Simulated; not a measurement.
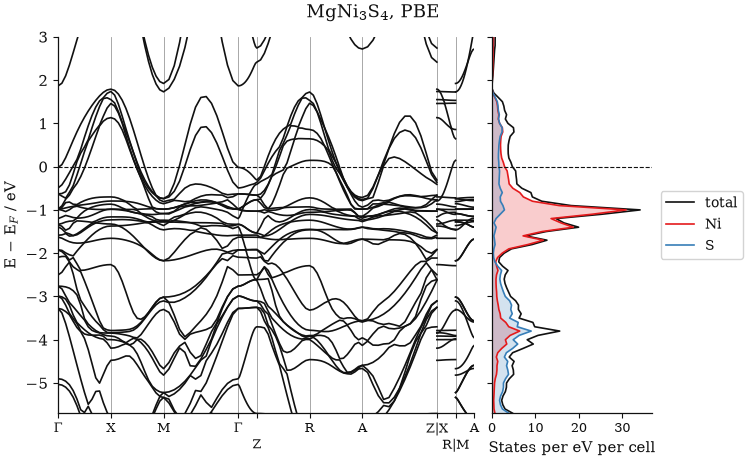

Band structure and density of states. Energies are counted from the Fermi level. The partial curves are projected on Löwdin-orthogonalised atomic shells.

Structure: MgNi3S4, space group P4/mmm, 8 atoms in the cell.

DFT PBE, scalar-relativistic, plane waves, PAW, no spin polarisation, 12×12×4 k mesh, 420 eV cutoff, Gaussian smearing of 0.1 eV.

**Metal, semiconductor or insulator?**

A metal: 6 bands cross the Fermi level along this path.

**What is the density of states at the Fermi level?**

The density of states at the Fermi level is about 4.8 per eV and cell (mean within 0.25 eV), or 0.6 per atom.

The run has no spin polarisation, so a magnetic state may lie lower. The structure is an invented one, so it need not be a known or stable phase.

Time and hardware: the PBE single point behind this (8 atoms in its input) took 2.6 min of wall time on one thread of Intel Xeon Platinum 8375C (Ice Lake), with a peak memory of 0.88 GiB. The host was shared, so the time is rough. The program was a development build.
